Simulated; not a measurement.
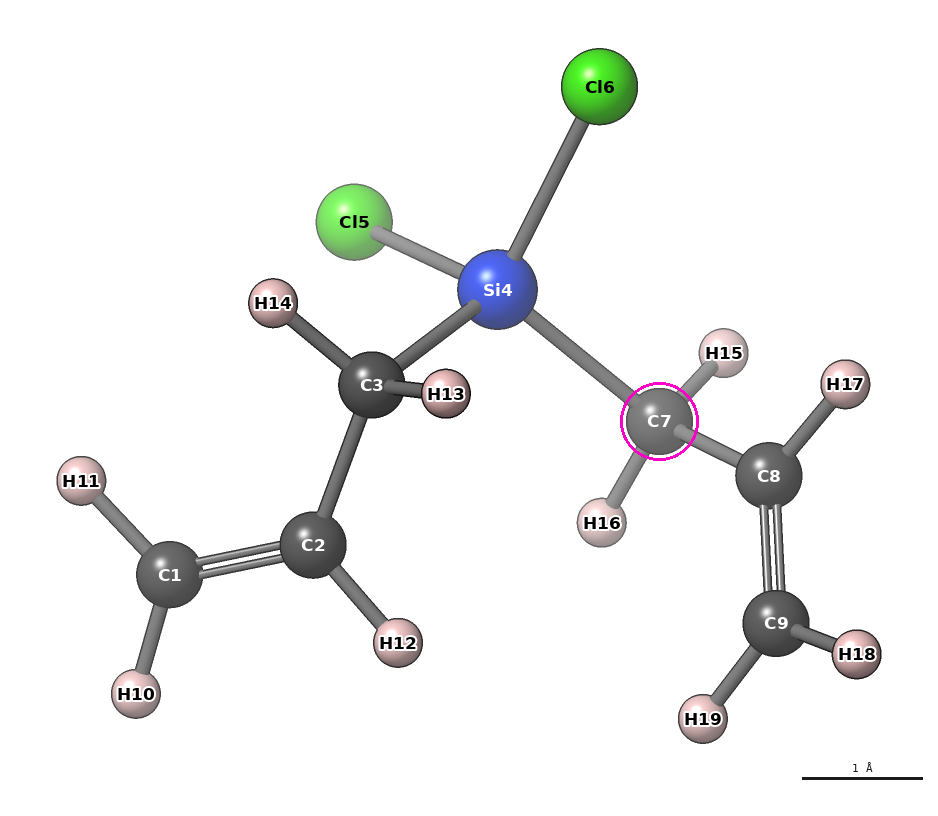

Orthographic view. Atoms fade into the background with distance from the viewer. Computed geometry: PBE0-D4/def2-TZVP optimisation. No frequency run is at hand to confirm it as a minimum.

> Name the neighbours of the circled atom.

The circled atom is C7; it is bonded to Si4, C8, H15, H16.

> Which two atoms are farthest apart in space?

H11 and H18, 6.81 Å.

> Which atom is nearest the viewer?

H13, 1.8 Å in front of the mean position.

> Of C9 and H18, which is nearer the viewer?

H18; the bond to C9 points away from the viewer, so it looks shorter than its 1.08 Å.

The PBE0-D4/def2-TZVP relaxation behind this (19 atoms in its input) took 38 s on one NVIDIA H100 GPU, with 5 threads of AMD EPYC 7R13. The host and GPU were shared, so the time is rough. The program was a development build.
